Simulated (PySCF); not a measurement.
**NMR shielding calculation of C5HF3O3**

The run: NMR shielding calculation of C5HF3O3. Method and program: common gauge origin TPSS/def2-SVPD NMR shielding, non-relativistic, gas phase (PySCF 2.14.0).

Some settings of this run were made unusual or wrong on purpose. The geometry comes from this level: GFN2-xTB. Figures and captions count atoms from 1; the log counts them from 0 in places.

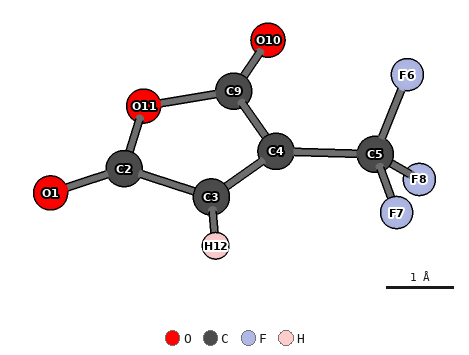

The input geometry (ball-and-stick view, seen at a tilt; atoms are numbered from 1 in the order of the input). Bond lengths as drawn: C–C 1.33 to 1.51 Å, C–F 1.33 to 1.34 Å, C–H 1.07 Å and C–O 1.18 to 1.37 Å.

**The input**
```
{"job": {"kind": "nmr", "xc": "TPSS", "basis": "def2-SVPD", "pop": true, "gauge": [2, 0, 0], "scf": {"max_cycle": 73}}, "charge": 0, "multiplicity": 1}
O      3.170753    -0.387606    -0.257049
C      2.045460    -0.054004    -0.095858
C      0.784362    -0.829099    -0.329983
C     -0.235634    -0.038317    -0.006041
C     -1.708764    -0.320502    -0.055147
F     -2.345574     0.517757    -0.876029
F     -1.951352    -1.561477    -0.494988
F     -2.274408    -0.213729     1.149263
C      0.316615     1.287873     0.451588
O     -0.259174     2.254034     0.819593
O      1.675277     1.183727     0.364574
H      0.783638    -1.839341    -0.695951
```

The first line tells a small driver script what to run in PySCF; the rest is the geometry in Å.

Run on 1 CPU thread, shared host.

Launched with:
```bash
OMP_NUM_THREADS=1 python <driver script> task.json out
```

**Log**
```
final grid: 129848 points
cycle   1  E = -715.5217521959  dE =  2.313e+00  |g| = 1.475e+00  |ddm| = 5.981e+00
cycle   2  E = -711.6234863492  dE =  3.898e+00  |g| = 4.265e+00  |ddm| = 7.258e+00
cycle   3  E = -715.7540128802  dE = -4.131e+00  |g| = 8.488e-01  |ddm| = 6.187e+00
cycle   4  E = -715.9127298281  dE = -1.587e-01  |g| = 2.379e-01  |ddm| = 1.441e+00
cycle   5  E = -715.9123485166  dE =  3.813e-04  |g| = 2.238e-01  |ddm| = 6.498e-01
cycle   6  E = -715.9227412814  dE = -1.039e-02  |g| = 4.016e-02  |ddm| = 3.621e-01
cycle   7  E = -715.9229471950  dE = -2.059e-04  |g| = 2.486e-02  |ddm| = 6.848e-02
cycle   8  E = -715.9230652320  dE = -1.180e-04  |g| = 8.031e-03  |ddm| = 3.325e-02
cycle   9  E = -715.9230786513  dE = -1.342e-05  |g| = 2.046e-03  |ddm| = 1.174e-02
cycle  10  E = -715.9230794338  dE = -7.825e-07  |g| = 7.746e-04  |ddm| = 4.410e-03
cycle  11  E = -715.9230795241  dE = -9.036e-08  |g| = 4.510e-04  |ddm| = 1.866e-03
cycle  12  E = -715.9230795734  dE = -4.924e-08  |g| = 8.235e-05  |ddm| = 7.257e-04
cycle  13  E = -715.9230795748  dE = -1.477e-09  |g| = 8.945e-06  |ddm| = 1.661e-04
cycle  14  E = -715.9230795748  dE =  2.183e-11  |g| = 1.326e-05  |ddm| = 3.476e-05
converged SCF energy = -715.9230795748

GIAO shielding tensors (ppm)
atom      isotropic    diamagn.    paramagn.     s11        s22        s33       span
  0 O     -106.068     506.364    -612.432   -460.271   -189.131    331.197    791.468
  1 C      112.557     559.657    -447.099     33.637    118.436    185.599    151.962
  2 C      136.286     529.765    -393.479     36.563    122.752    249.542    212.979
  3 C      149.350     597.481    -448.131     26.722    158.654    262.674    235.951
  4 C      167.606     582.275    -414.669    126.274    182.000    194.543     68.269
  5 F      212.527     431.771    -219.243     78.781    172.775    386.026    307.244
  6 F      239.729     478.432    -238.703    105.839    212.118    401.230    295.391
  7 F      215.989     440.254    -224.265     82.985    177.589    387.393    304.408
  8 C      111.016     569.409    -458.393      4.265    149.638    179.145    174.880
  9 O     -163.230     391.856    -555.087   -409.651   -332.367    252.327    661.977
 10 O      109.478     622.126    -512.648    -45.750    115.506    258.679    304.428
 11 H       49.943     122.353     -72.410      5.166     59.513     85.151     79.985
```

**What the run reported**

- outcome: converged
- total energy: −715.923080 hartree
- HOMO: −7.70 eV
- LUMO: −4.63 eV
- dipole moment: 2.51 D
- isotropic shielding, O: −163.2 to 109.5 ppm
- isotropic shielding, C: 111.0 to 167.6 ppm
- isotropic shielding, F: 212.5 to 239.7 ppm
- isotropic shielding, H: 49.9 ppm
- wall time: 63 s
- peak memory: 0.8 GiB

Some settings of this run were drawn to be unusual or wrong; see gauge = [2, 0, 0]. It converged; results that depend on the unusual settings are not reference values.

Hardware: one thread of Arm Neoverse V2. The machine was shared with other jobs.
